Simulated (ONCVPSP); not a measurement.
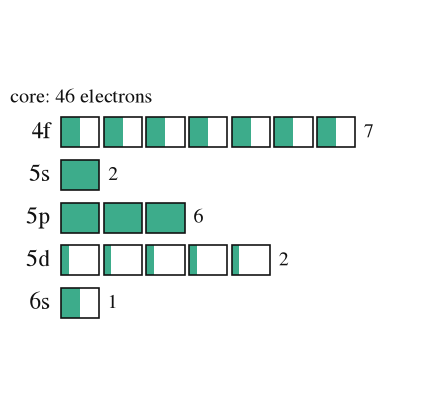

The valence shells of the reference configuration: a box for each of the 2l + 1 orbitals, shaded by the share of the shell that is filled, with the electron count at the right.

## Pseudopotential generation: Gd (part 1 of 2)

Gadolinium (Gd, Z = 64), core [Kr] 4d10, reference valence 4f7 5s2 5p6 5d2 6s1, valence charge 18. Computed at this level: ONCV potential, LDA (Perdew-Wang 92), fully relativistic, made with ONCVPSP 4.0.1.

Input file:
```
# ATOM AND REFERENCE CONFIGURATION
# atsym  z   nc   nv     iexc    psfile
  Gd 64.00    9    5  -001012      upf
#
#   n    l    f
    1    0    2.00
    2    0    2.00
    2    1    6.00
    3    0    2.00
    3    1    6.00
    3    2   10.00
    4    0    2.00
    4    1    6.00
    4    2   10.00
    4    3    7.00
    5    0    2.00
    5    1    6.00
    5    2    2.00
    6    0    1.00
#
# PSEUDOPOTENTIAL AND OPTIMIZATION
# lmax
    3
#
#   l,   rc,      ep,       ncon, nbas, qcut
    0    2.05    0.00    5   10    4.70
    1    1.65    0.00    4    8    5.20
    2    3.90    0.00    5   10    3.20
    3    1.40    0.00    3    8   11.60
#
# LOCAL POTENTIAL
# lloc, lpopt,  rc(5),   dvloc0
    4    5    1.10    6.00
#
# VANDERBILT-KLEINMAN-BYLANDER PROJECTORs
# l, nproj, debl
    0    2    1.60
    1    2    1.60
    2    3    1.20
    3    2    2.50
#
# MODEL CORE CHARGE
# icmod, fcfact, rcfact
    3    2.25    1.50
#
# LOG DERIVATIVE ANALYSIS
# epsh1, epsh2, depsh
   -3.00    5.00    0.02
#
# OUTPUT GRID
# rlmax, drl
    6.00    0.01
#
# TEST CONFIGURATIONS
# ncnf
    4
# nvcnf
#   n    l    f
    5
    4    3    7.00
    5    0    2.00
    5    1    6.00
    5    2    1.00
    6    0    2.00
#
    5
    4    3    7.00
    5    0    2.00
    5    1    6.00
    5    2    1.00
    6    0    1.00
#
    5
    4    3    7.00
    5    0    2.00
    5    1    6.00
    5    2    1.00
    6    0    0.00
#
    5
    4    3    7.00
    5    0    2.00
    5    1    6.00
    5    2    1.50
    6    0    1.50
#
```

Hardware: 1 CPU thread, shared host.

Launched with:
```bash
oncvpspr.x < Gd.dat > Gd.out
```

The program's output (extracts):
```
ONCVPSP  (Optimized Norm-Conservinng Vanderbilt PSeudopotential)
relativistic version 4.0.1

#   n    l    f        energy (Ha)
    1    0    2.00    -1.8375931D+03
    2    0    2.00    -3.0325620D+02
    2    1    6.00    -2.6250888D+02    -2.8805179D+02
    3    0    2.00    -6.7170132D+01
    3    1    6.00    -5.5332210D+01    -6.0569424D+01
    3    2   10.00    -4.2754876D+01    -4.3896965D+01
    4    0    2.00    -1.3469146D+01
    4    1    6.00    -9.7279321D+00    -1.0900406D+01
    4    2   10.00    -5.2769169D+00    -5.4889198D+00
    4    3    7.00    -2.6256557D-01    -2.9038795D-01
    5    0    2.00    -1.7769918D+00
    5    1    6.00    -9.0887172D-01    -1.0693198D+00
    5    2    2.00    -6.6518758D-02    -7.5140338D-02
    6    0    1.00    -1.4125453D-01

Reference configufation results
  iterations    33
  all-electron total energy (Ha)   -1.12724617D+04

Begin loop to  construct optimized pseudo wave functions
and semi-local pseudopoentials for all angular momenta

Calculating optimized projector #   1

 for l=   0

    Fraction of norm inside rc  0.931634
    Optimizing pswf for qcut=   4.70 a_B^-1,  ecut=  11.02 Ha
    Residual kinetic energy error=  7.53D-04 Ha

    Energy error per electron        Cutoff
         Ha          eV             Ha
         0.01000     0.27211        7.48
         0.00100     0.02721       10.95
         0.00010     0.00272       59.39
         0.00001     0.00027       72.68

Calculating optimized projector #   2

 for l=   0

    Fraction of norm inside rc  0.048412
    Optimizing pswf for qcut=   4.70 a_B^-1,  ecut=  11.02 Ha
    Residual kinetic energy error=  2.59D-04 Ha

    Energy error per electron        Cutoff
         Ha          eV             Ha
         0.01000     0.27211        3.03
         0.00100     0.02721        9.16
         0.00010     0.00272       15.47
         0.00001     0.00027       47.66

   Wellstate for l =  1  n =  6 kap= -2
     eigenvalue =   0.6911
     asymptotic potential =   1.1911
     half-point radius =  3.1056

Calculating optimized projector #   1

 for l=   1

    Fraction of norm inside rc  0.587039
    Optimizing pswf for qcut=   5.19 a_B^-1,  ecut=  13.47 Ha
    Residual kinetic energy error=  2.34D-03 Ha

    Energy error per electron        Cutoff
         Ha          eV             Ha
         0.01000     0.27211        9.20
         0.00100     0.02721       23.67
         0.00010     0.00272       70.10
         0.00001     0.00027       82.27

Calculating optimized projector #   2

 for l=   1

    Fraction of norm inside rc  0.141678
    Optimizing pswf for qcut=   5.19 a_B^-1,  ecut=  13.47 Ha
    Residual kinetic energy error=  1.99D-03 Ha

    Energy error per electron        Cutoff
         Ha          eV             Ha
         0.01000     0.27211        8.40
         0.00100     0.02721       15.09
         0.00010     0.00272       41.62
         0.00001     0.00027       76.27

   Wellstate for l =  1  n =  6 kap=  1
     eigenvalue =   0.5307

Calculating optimized projector #   1

 for l=   1

    Fraction of norm inside rc  0.660064
    Optimizing pswf for qcut=   5.19 a_B^-1,  ecut=  13.47 Ha
    Residual kinetic energy error=  2.30D-03 Ha

    Energy error per electron        Cutoff
         Ha          eV             Ha
         0.01000     0.27211        6.07
         0.00100     0.02721       24.76
         0.00010     0.00272       71.08
         0.00001     0.00027       83.52

Calculating optimized projector #   2

 for l=   1

    Fraction of norm inside rc  0.135880
    Optimizing pswf for qcut=   5.19 a_B^-1,  ecut=  13.47 Ha
    Residual kinetic energy error=  1.94D-03 Ha

    Energy error per electron        Cutoff
         Ha          eV             Ha
         0.01000     0.27211        6.01
         0.00100     0.02721       15.33
         0.00010     0.00272       41.69
         0.00001     0.00027       72.68

   Wellstate for l =  2  n =  8 kap= -3
     eigenvalue =   1.1335
     asymptotic potential =   1.6335
     half-point radius =  7.8155

   Wellstate for l =  2  n =  9 kap= -3
     eigenvalue =   2.3335
     asymptotic potential =   2.8335
     half-point radius =  6.6914

Calculating optimized projector #   1

 for l=   2

    Fraction of norm inside rc  0.752219
    Optimizing pswf for qcut=   3.20 a_B^-1,  ecut=   5.12 Ha
    Residual kinetic energy error=  2.24D-04 Ha

    Energy error per electron        Cutoff
         Ha          eV             Ha
         0.01000     0.27211        3.42
         0.00100     0.02721        4.52
         0.00010     0.00272        7.46
         0.00001     0.00027       22.79

Calculating optimized projector #   2

 for l=   2

    Fraction of norm inside rc  0.248301
    Optimizing pswf for qcut=   3.20 a_B^-1,  ecut=   5.12 Ha
    Residual kinetic energy error=  4.44D-03 Ha

    Energy error per electron        Cutoff
         Ha          eV             Ha
         0.01000     0.27211        4.71
         0.00100     0.02721        8.73
         0.00010     0.00272       27.59
         0.00001     0.00027       31.13

Calculating optimized projector #   3

 for l=   2

    Fraction of norm inside rc  0.224366
    Optimizing pswf for qcut=   3.20 a_B^-1,  ecut=   5.12 Ha
    Residual kinetic energy error=  3.29D-02 Ha

    Energy error per electron        Cutoff
         Ha          eV             Ha
         0.01000     0.27211        5.96
         0.00100     0.02721       10.49
         0.00010     0.00272       22.74
         0.00001     0.00027       33.05

   Wellstate for l =  2  n =  8 kap=  2
     eigenvalue =   1.1249

   Wellstate for l =  2  n =  9 kap=  2
     eigenvalue =   2.3278

Calculating optimized projector #   1

 for l=   2

    Fraction of norm inside rc  0.780862
    Optimizing pswf for qcut=   3.20 a_B^-1,  ecut=   5.12 Ha
    Residual kinetic energy error=  2.66D-04 Ha

    Energy error per electron        Cutoff
         Ha          eV             Ha
         0.01000     0.27211        3.49
         0.00100     0.02721        4.65
         0.00010     0.00272        8.59
         0.00001     0.00027       23.16

Calculating optimized projector #   2

 for l=   2

    Fraction of norm inside rc  0.248538
    Optimizing pswf for qcut=   3.20 a_B^-1,  ecut=   5.12 Ha
    Residual kinetic energy error=  4.97D-03 Ha

    Energy error per electron        Cutoff
         Ha          eV             Ha
         0.01000     0.27211        4.78
         0.00100     0.02721        9.29
         0.00010     0.00272       28.09
         0.00001     0.00027       31.33

Calculating optimized projector #   3

 for l=   2

    Fraction of norm inside rc  0.227370
    Optimizing pswf for qcut=   3.20 a_B^-1,  ecut=   5.12 Ha
    Residual kinetic energy error=  3.69D-02 Ha

    Energy error per electron        Cutoff
         Ha          eV             Ha
         0.01000     0.27211        6.05
         0.00100     0.02721       10.87
         0.00010     0.00272       23.37
         0.00001     0.00027       33.37

   Wellstate for l =  3  n =  6 kap= -4
     eigenvalue =   2.2374
     asymptotic potential =   2.7374
     half-point radius =  3.5594

Calculating optimized projector #   1

 for l=   3

    Fraction of norm inside rc  0.876557
    Optimizing pswf for qcut=  11.61 a_B^-1,  ecut=  67.34 Ha
    Residual kinetic energy error=  2.91D-05 Ha

    Energy error per electron        Cutoff
         Ha          eV             Ha
         0.01000     0.27211       51.93
         0.00100     0.02721       58.52
         0.00010     0.00272       63.88
         0.00001     0.00027      152.36

Calculating optimized projector #   2

 for l=   3

    Fraction of norm inside rc  0.078397
    Optimizing pswf for qcut=  11.61 a_B^-1,  ecut=  67.34 Ha
    Residual kinetic energy error=  6.51D-05 Ha

    Energy error per electron        Cutoff
         Ha          eV             Ha
         0.01000     0.27211       51.07
         0.00100     0.02721       59.28
         0.00010     0.00272       65.87
         0.00001     0.00027      165.27

   Wellstate for l =  3  n =  6 kap=  3
     eigenvalue =   2.2096

Calculating optimized projector #   1

 for l=   3

    Fraction of norm inside rc  0.883027
    Optimizing pswf for qcut=  11.61 a_B^-1,  ecut=  67.34 Ha
    Residual kinetic energy error=  2.97D-05 Ha

    Energy error per electron        Cutoff
         Ha          eV             Ha
         0.01000     0.27211       52.02
         0.00100     0.02721       58.60
         0.00010     0.00272       63.91
         0.00001     0.00027      151.77

Calculating optimized projector #   2

 for l=   3

    Fraction of norm inside rc  0.078874
    Optimizing pswf for qcut=  11.61 a_B^-1,  ecut=  67.34 Ha
    Residual kinetic energy error=  6.74D-05 Ha

    Energy error per electron        Cutoff
         Ha          eV             Ha
         0.01000     0.27211       51.16
         0.00100     0.02721       59.37
         0.00010     0.00272       66.04
         0.00001     0.00027      168.68

Construct Vanderbilt / Kleinmman-Bylander projectors

B matrix Hermiticity error, ll=  0  kap= -1
   1   2    1.3376D-04

  Orthonormal projector coefficients  9.8654E+00  1.6849E+00

B matrix Hermiticity error, ll=  1  kap= -2
   1   2    2.1332D-04

  Orthonormal projector coefficients  8.2835E+00  1.8888E+00

B matrix Hermiticity error, ll=  1  kap=  1
   1   2    2.4379D-04

  Orthonormal projector coefficients  8.2233E+00  2.0285E+00

B matrix Hermiticity error, ll=  2  kap= -3
   1   2    3.8566D-05
   1   3   -8.2029D-05
   2   3    5.0945D-05

  Orthonormal projector coefficients  3.8311E+00 -1.1465E+00 -6.2315E-01

B matrix Hermiticity error, ll=  2  kap=  2
   1   2    4.0861D-05
   1   3   -8.7121D-05
   2   3    5.1085D-05

  Orthonormal projector coefficients  3.8946E+00 -1.2000E+00 -6.3612E-01

B matrix Hermiticity error, ll=  3  kap= -4
   1   2   -4.2693D-04

  Orthonormal projector coefficients -1.4867E+01 -4.9292E+00

B matrix Hermiticity error, ll=  3  kap=  3
   1   2   -4.3387D-04

  Orthonormal projector coefficients -1.4939E+01 -4.9815E+00

 Orthonormal scalar projector coefficients, l =  1
  8.2401E+00  1.9430E+00  1.4431E-02  1.3178E-03

 Orthonormal spin-orbit projector coefficients, l =  1
 -6.6003E-01  5.2077E-01  1.1667E-01 -3.0367E-02

 Orthonormal scalar projector coefficients, l =  2
  3.8560E+00 -1.1676E+00 -6.2815E-01 -5.4390E-05  5.1337E-05 -3.2341E-06

 Orthonormal spin-orbit projector coefficients, l =  2
 -5.2561E-02  2.5659E-02  1.8827E-02  9.7659E-03 -4.0386E-04 -7.5565E-05

 Orthonormal scalar projector coefficients, l =  3
 -1.4898E+01 -4.9516E+00 -7.6221E-07 -6.5361E-08

 Orthonormal spin-orbit projector coefficients, l =  3
  2.1736E-02  1.3860E-02 -1.1033E-04 -1.2285E-05

Model core correction analysis
  based on d2Exc/dn_idn_j

d2excae - all-electron derivatives

   -1.768227D-02   -1.001189D-02   -7.522218D-03   -2.280078D-03
   -9.300262D-04
   -1.001183D-02   -1.846835D-02   -1.609913D-02   -5.541284D-03
   -1.331047D-03
   -7.522175D-03   -1.609915D-02   -1.587560D-02   -7.641005D-03
   -2.335567D-03
   -2.280053D-03   -5.541292D-03   -7.640959D-03   -1.227078D-02
   -1.262559D-02
   -9.299825D-04   -1.331030D-03   -2.335417D-03   -1.262238D-02
   -1.945898D-02

d2excps - pseudofunction derivatives with no core correction

   -4.479242D-02   -2.375481D-02   -1.503510D-02   -2.618417D-03
   -2.012930D-03
   -2.375529D-02   -2.488157D-02   -2.140305D-02   -6.281740D-03
   -1.864392D-03
   -1.503529D-02   -2.140300D-02   -2.206293D-02   -9.757844D-03
   -3.038545D-03
   -2.618339D-03   -6.281667D-03   -9.757588D-03   -1.762325D-02
   -1.643658D-02
   -2.012892D-03   -1.864379D-03   -3.038182D-03   -1.642988D-02
   -2.408555D-02

rms 2nd derivative error    7.627685E-03

rmatch, rhocmatch    0.8517   19.2589

Teter function model core charge with specified parameters

d2excps - pseudofunction derivatives with core correction

   -3.215160D-02   -1.795392D-02   -1.215794D-02   -2.419623D-03
   -1.565495D-03
   -1.795399D-02   -2.045133D-02   -1.900567D-02   -6.033014D-03
   -1.557993D-03
   -1.215790D-02   -1.900557D-02   -2.031457D-02   -9.540634D-03
   -2.906679D-03
   -2.419529D-03   -6.032919D-03   -9.540360D-03   -1.758585D-02
   -1.642559D-02
   -1.565404D-03   -1.557937D-03   -2.906312D-03   -1.641889D-02
   -2.406093D-02

rms 2nd derivative error    4.501598E-03

Pseudoatom total energy -107.648978

Diagnostic tests using Vanderbilt-Kleinman-Bylander pseudopotentials
  relativistic with J = L +/- 1/2 projectors

   l  kap   rcore       rmatch      e in        delta e    norm test   slope test

   0  -1   2.0520022   2.1143054  -1.7769918   0.0000001   1.0001241   1.0001199
   0  -1   2.0520022   2.1143054  -0.1412545   0.0000017   1.0000309   1.0000272

   1  -2   1.6544380   1.7046704  -0.9088717  -0.0000114   1.0000957   1.0001251
   1   1   1.6544380   1.7046704  -1.0693198  -0.0000016   1.0001106   1.0001138
   1  -2   1.6544380   1.7046704   0.6911283   0.0000001   1.0003169   1.0003169
   1   1   1.6544380   1.7046704   0.6293745   0.0000015   1.0003364   1.0003364

   2  -3   3.9152521   4.0341276  -0.0665188  -0.0000001   1.0000091   1.0000131
   2   2   3.9152521   4.0341276  -0.0751403   0.0000001   1.0000109   1.0000090
   2  -3   3.9152521   4.0341276   1.1334812   0.0000012   1.0000886   1.0000886
   2   2   3.9152521   4.0341276   1.1278492   0.0000010   1.0000890   1.0000890
   2  -3   3.9152521   4.0341276   2.3334812   0.0000231   1.0000811   1.0000811
   2   2   3.9152521   4.0341276   2.3261234   0.0000230   1.0000811   1.0000811

   3  -4   1.4076835   1.4504238  -0.2625656  -0.0000681   1.0001876   1.0001730
   3   3   1.4076835   1.4504238  -0.2903880  -0.0000531   1.0002186   1.0001237
   3  -4   1.4076835   1.4504238   2.2374344  -0.0002460   1.0004135   1.0004135
   3   3   1.4076835   1.4504238   2.2337942  -0.0002359   1.0004075   1.0004075

Diagnostic tests using Vanderbilt-Kleinman-Bylander pseudopotentials
  relativistic with scalar and spin-orbit non-local projectors

   l  kap   rcore       rmatch      e in        delta e    norm test   slope test

   0  -1   2.0520022   2.1143054  -1.7769918   0.0000001   1.0001241   1.0001199
   0  -1   2.0520022   2.1143054  -0.1412545   0.0000017   1.0000309   1.0000272

   1  -2   1.6544380   1.7046704  -0.9088717  -0.0001763   1.0000917   0.9998042
   1   1   1.6544380   1.7046704  -1.0693198  -0.0001774   1.0001133   0.9998876
   1  -2   1.6544380   1.7046704   0.6911283  -0.0002094   1.0002836   1.0002836
   1   1   1.6544380   1.7046704   0.6293745  -0.0001653   1.0002943   1.0002943

   2  -3   3.9152521   4.0341276  -0.0665188  -0.0000013   1.0000130   1.0000048
   2   2   3.9152521   4.0341276  -0.0751403  -0.0000012   1.0000153   1.0000021
   2  -3   3.9152521   4.0341276   1.1334812   0.0000024   1.0000873   1.0000873
   2   2   3.9152521   4.0341276   1.1278492   0.0000023   1.0000878   1.0000878
   2  -3   3.9152521   4.0341276   2.3334812   0.0000237   1.0000820   1.0000820
   2   2   3.9152521   4.0341276   2.3261234   0.0000236   1.0000820   1.0000820

   3  -4   1.4076835   1.4504238  -0.2625656  -0.0000677   1.0001879   1.0001735
   3   3   1.4076835   1.4504238  -0.2903880  -0.0000532   1.0002184   1.0001235
   3  -4   1.4076835   1.4504238   2.2374344  -0.0002454   1.0004134   1.0004134
   3   3   1.4076835   1.4504238   2.2337942  -0.0002366   1.0004076   1.0004076

Ghost test for J = L + 1/2

 Testing for bound ghosts
   n   l    E NL Schr. Eq   E Basis Diag.   E Cutoff

   1   0       -1.776992       -1.776987    106.70
   2   0       -0.141253       -0.096597    106.70

   2   1       -0.908883       -0.908303    110.50

   3   2       -0.066519       -0.066271     44.22

   4   3       -0.262634       -0.261563    196.45

 Testing for highly-localized positive-energy ghosts
       l    <radius>/rc     E Basis Diag.   E Cutoff

       0        0.273030        1.307964    106.70  WARNING - GHOST(+)

       1        0.896914        7.159192    110.50  WARNING - GHOST(+)

Ghost test for J = L - 1/2

 Testing for bound ghosts
   n   l    E NL Schr. Eq   E Basis Diag.   E Cutoff

   1   0       -1.776992       -1.776987    106.70
   2   0       -0.141253       -0.096597    106.70

   2   1       -1.069321       -1.069064    110.50

   3   2       -0.075140       -0.074965     44.22

   4   3       -0.290441       -0.289515    196.45

 Testing for highly-localized positive-energy ghosts
       l    <radius>/rc     E Basis Diag.   E Cutoff

       0        0.273030        1.307964    106.70  WARNING - GHOST(+)

Test configuration 0

   n   l kap    f        eae           eps        diff
   1   0  -1  2.0000-1837.59309878
   2   0  -1  2.0000 -303.25619584
   2   1  -2  4.0000 -262.50888451
   2   1   1  2.0000 -288.05178615
   3   0  -1  2.0000  -67.17013209
   3   1  -2  4.0000  -55.33221002
   3   1   1  2.0000  -60.56942440
   3   2  -3  6.0000  -42.75487577
   3   2   2  4.0000  -43.89696524
   4   0  -1  2.0000  -13.46914575
   4   1  -2  4.0000   -9.72793207
   4   1   1  2.0000  -10.90040591
   4   2  -3  6.0000   -5.27691689
   4   2   2  4.0000   -5.48891980
   4   3  -4  4.0000   -0.26256557   -0.26263362   -6.81E-05
   4   3   3  3.0000   -0.29038795   -0.29044107   -5.31E-05
   5   0  -1  2.0000   -1.77699176   -1.77699170    5.47E-08
   5   1  -2  4.0000   -0.90887172   -0.90888307   -1.14E-05
   5   1   1  2.0000   -1.06931979   -1.06932135   -1.57E-06
   5   2  -3  1.2000   -0.06651876   -0.06651890   -1.41E-07
   5   2   2  0.8000   -0.07514034   -0.07514029    5.13E-08
   6   0  -1  1.0000   -0.14125453   -0.14125284    1.69E-06

    Total energies and differences
      AE_ref= -1.12724617E+04  AE_tst= -1.12724617E+04  dif=  0.00E+00
      PS_ref= -1.07648978E+02  PS_tst= -1.07648978E+02  dif=  5.29E-11
      PSP excitation error= -5.29E-11

Test configuration 1
```

(Continued in part 2.) Outcome of the run: generated, with a spurious state above the valence levels.

The ONCVPSP run behind this took 11 s (wall time) on one thread (processor not recorded).
